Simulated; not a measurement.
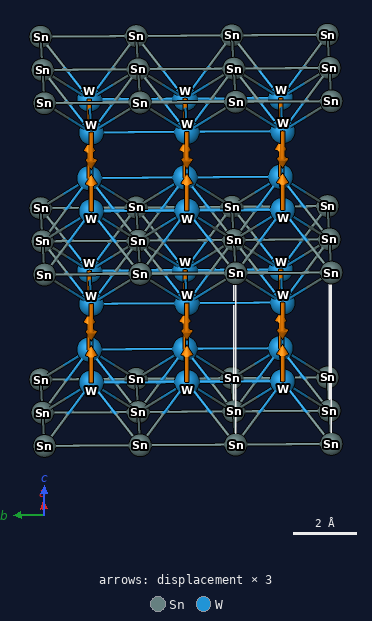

This is a relaxation of a crystal of SnW$_{2}$ (a generated structure, set up in P4/mmm) (coarse preliminary run). The starting structure is drawn; orange arrows show the displacements (the part carried along by the change of the cell is left out), 3 times their true length.

Style: ball-and-stick. Shown: the cell of the calculation, repeated 2 × 3 × 2 with one cell outlined, from a free direction.

Level of theory: DFT PBE, scalar-relativistic, plane waves, PAW.

The input:
```yaml
crystal:
  lattice:
    - [3.07478085, 0.0, 0.0]
    - [0.0, 3.07478085, 0.0]
    - [0.0, 0.0, 5.87461827]
  atoms:
    - { symbol: Sn, position: [0.0, 0.0, 0.0] }
    - { symbol: W, position: [0.5, 0.5, 0.27000001] }
    - { symbol: W, position: [0.5, 0.5, 0.72999999] }
basis:
  ecutwfc: 420
kpoints:
  mp_grid: { grid: [6, 6, 4] }
hamiltonian:
  xc: pbe
scf:
  occupations: { method: gaussian, width: 0.1 }
  lower_state_search: "off"
output:
  forces: true
  stress: true
  eigenvalues: true
relax:
  adjacent_minimum: "off"
  f_tol: 0.04
  max_steps: 70
  cell: { stress_tol: 0.4 }
```

Run as
```bash
dft run input.yaml --threads 1 --pin off --max-ram 2560MiB --backend cpu --events-out ev --progress --plain --runs-dir out
```

Atoms of which element are displaced furthest, and by how much?

Tungsten: up to 0.43 Å, against 0.00 Å for tin.

What happened in the run?

The largest moves relative to the cell, 0.43 Å, are those of W2 and W3. W2 goes along +c. Sn stays in place. Cell: a = b 3.075 → 2.797 Å (−9.0 %), c 5.875 → 7.326 Å (+24.7 %). Volume +3.2 %. Among the contacts that change: W2–W3 3.172 → 4.824 Å, Sn1–W2 2.691 → 3.119 Å, Sn1–Sn1 3.075 → 2.797 Å, W2–W2 3.075 → 2.797 Å. The space group stays P4/mmm (No. 123). After 10 accepted moves (14 points after the start) the energy has fallen by 501 meV per atom. The largest force component goes from 3.8 to 0.0015 eV/Å. Pressure: 14.72 GPa at the start and −0.01 GPa at the end. The line search rejected the trial steps at points 7, 9 of the run, counted from 0. The SCF was repeated twice at an unchanged geometry on a basis and grid sized afresh for the cell, which shifted the energy by 11.0 meV per atom at most.

Timing: the PBE cell relaxation behind this (3 atoms in its input) took 42 s of wall time on one thread of Arm Neoverse V1, with a peak memory of 0.35 GiB. The host was shared, and the program was a development build.
